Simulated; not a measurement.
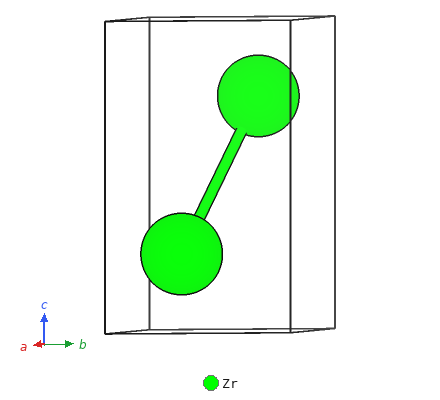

Zr (P6_3/mmc, No. 194): the end point of a relaxation with the program, DFT LDA, scalar-relativistic, plane waves, PAW.

```cif
data_structure
_symmetry_space_group_name_H-M 'P 1'
_symmetry_Int_Tables_number 1
_cell_length_a 3.1471
_cell_length_b 3.1471
_cell_length_c 5.0789
_cell_angle_alpha 90.000
_cell_angle_beta 90.000
_cell_angle_gamma 120.000
_cell_volume 43.56
loop_
_atom_site_label
_atom_site_type_symbol
_atom_site_fract_x
_atom_site_fract_y
_atom_site_fract_z
_atom_site_occupancy
Zr1 Zr 0.33333 0.66667 0.75000 1
Zr2 Zr 0.66667 0.33333 0.25000 1
```

**What will an integrated-DPC-like image along [001] show? Simulated as the projected potential of neutral atoms (B = 0.3 Å²) blurred by a 0.85 Å probe, the thin-sample limit of integrated differential phase contrast.**

The columns repeat on a hexagonal net with a repeat of 3.15 Å (plane group p6mm). All columns are alike (Zr). The shortest distance between visible columns is 1.82 Å in projection. Along the beam the structure repeats every 5.08 Å (by the cell; the image doesn't show it).

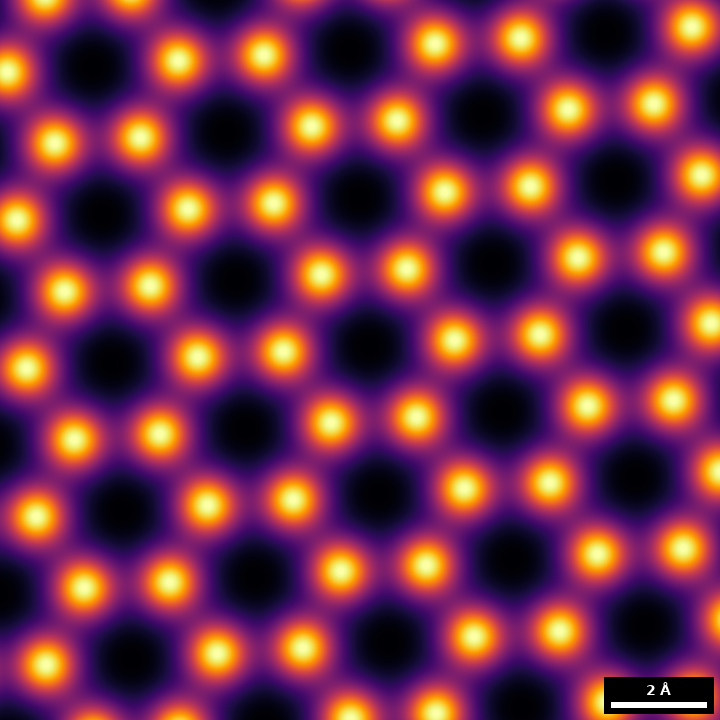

The simulated image.

The LDA cell relaxation behind this (2 atoms in its input) took 18 s on 4 threads (processor not recorded). The program was a development build.
